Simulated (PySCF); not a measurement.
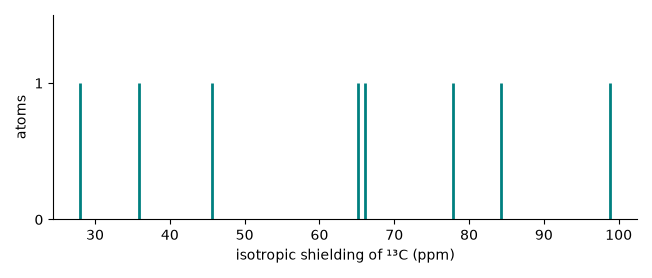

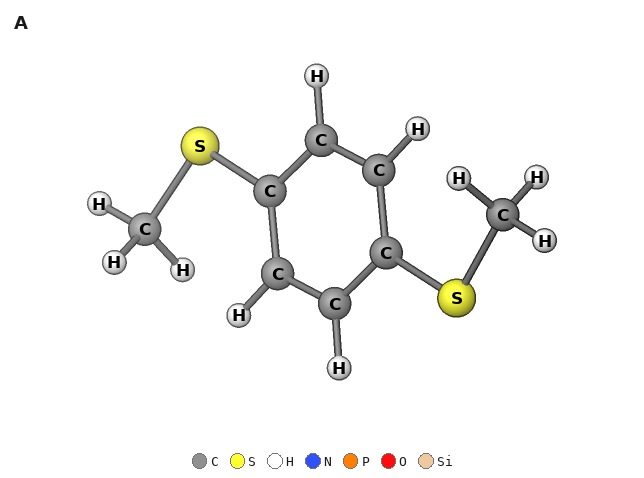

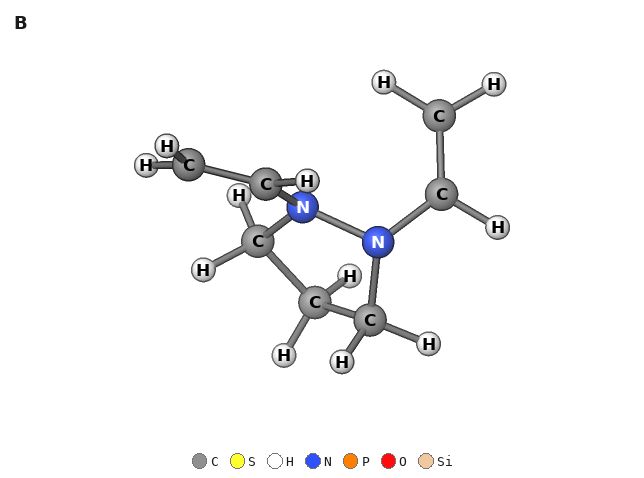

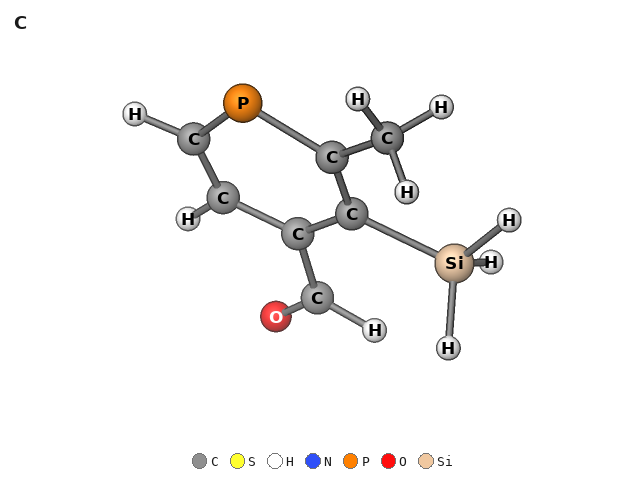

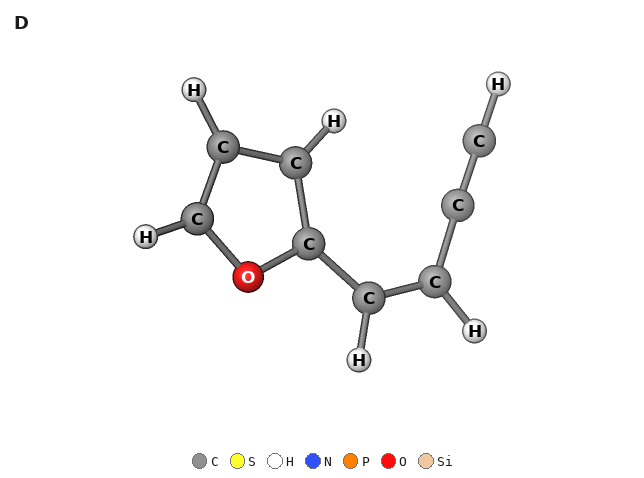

The sticks are computed shieldings of one of the molecules, for one fixed geometry (PBE0-D3(BJ)/def2-SVP) with near-equal lines merged to their mean. Low shielding means a high chemical shift. Method: GIAO PBE0/pcSseg-1 NMR shielding, non-relativistic, IEF-PCM methanol (PySCF 2.14.0).

> Which molecule gives this pattern?

D, `C#C/C=C\c1ccco1`. Its 8 C atoms give lines at 28.0, 35.9, 45.7, 65.2, 66.0, 77.9, 84.2, 98.9 ppm.

Time and hardware: 4 timed runs behind this (PBE0/pcSseg-1 NMR shielding; inputs of 15 to 21 atoms) needed 12 to 47 s of wall time each, on one thread of various AMD EPYC and Intel Xeon processors. The hosts were shared with other jobs.
